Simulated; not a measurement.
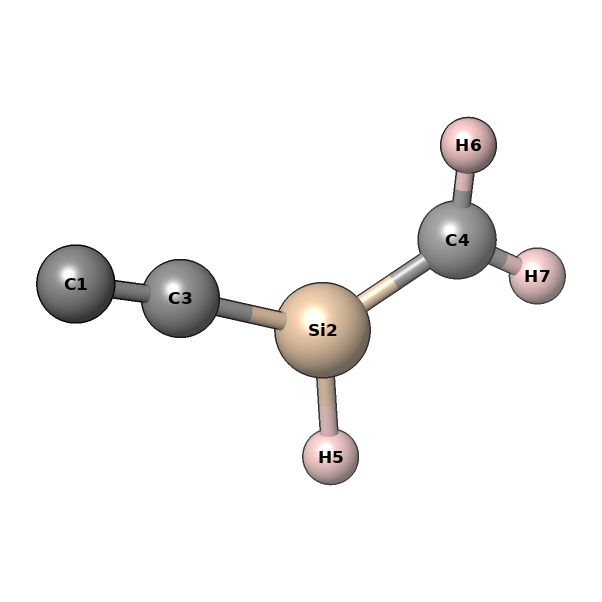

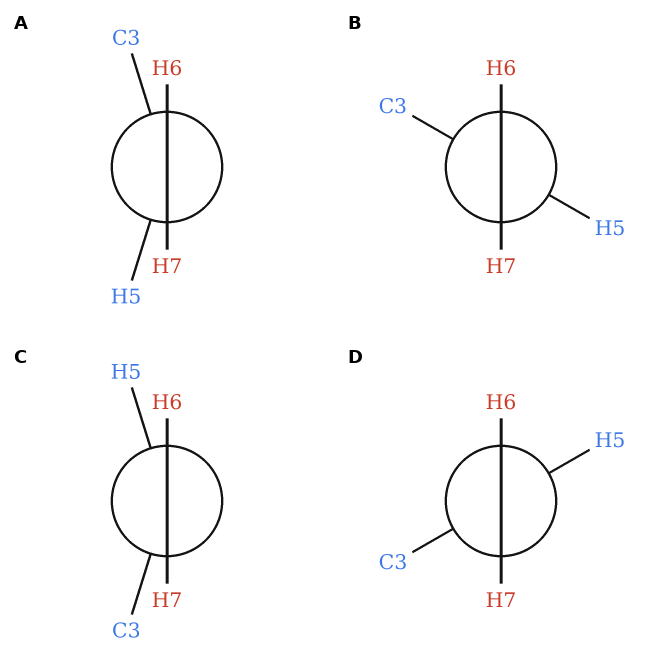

Atoms fade into the background with distance from the viewer. Bonds that would overlap in a projection are set slightly apart. Charge −1, singlet. The geometry was computed by an optimisation with PBE0-D4/def2-TZVPD. No frequency run is at hand to confirm it as a minimum.

Which Newman projection shows the view along C4–Si2, with C4 in front?

A. The torsion angle H6–C4–Si2–C3 is 0°, synperiplanar (eclipsed).

The PBE0-D4/def2-TZVPD run behind this (7 atoms in its input) took 13 s (wall time) on 2 threads of Intel Xeon 6975P-C. The host was shared with other jobs. The program was a development build.
